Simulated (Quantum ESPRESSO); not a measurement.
# Band structure of SnS₂

A single layer of SnS₂ with a hexagonal cell, 3.0 Å from its lowest to its highest nuclei; a = 3.705 Å in the plane. The bands below were calculated in Quantum ESPRESSO with the PBE functional (a plane-wave cutoff of 1143 eV). Dots are the computed points. Zero is the top of the valence band.

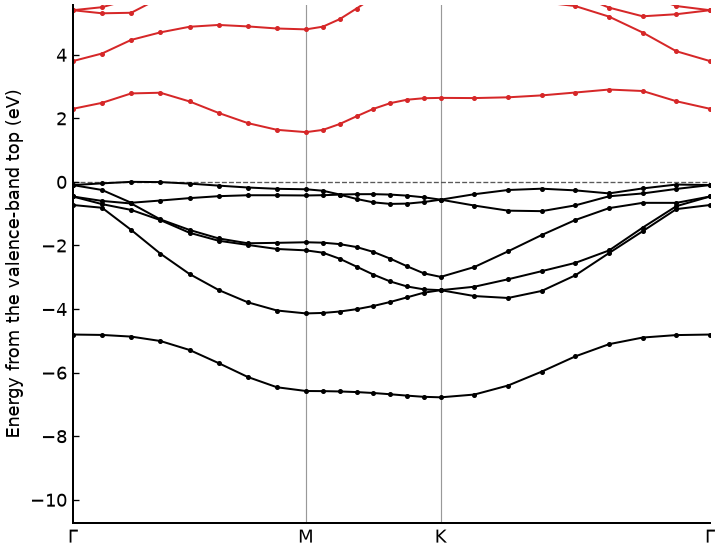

**Where on the path does the valence band peak?** Between Γ and M (about 25 % of the way from Γ).

**Where does the lowest empty state lie?** At M.

**Is the gap on this path direct, and how large is it?** Indirect, 1.56 eV; the smallest vertical gap is 1.80 eV.

Gaps from PBE tend to fall short of measured ones, often by a third or more. Spin–orbit coupling is left out.

Wall times in the study that this comes from, which may hold more runs than are used here (Quantum ESPRESSO's pw.x, PBE, SnS2, 3 atoms, cutoff 84 Ry), all on 4 MPI ranks of Arm Neoverse V1, shared host:

| run | k-mesh | wall time |
| --- | --- | --- |
| SCF | 9×9×1 | 29 s |
| bands at fixed density | – | 17 s |

Each time is that of one step. Some steps read the files of earlier runs, which need not all be listed here.

[This study's Quantum ESPRESSO runs used version 7.5.]
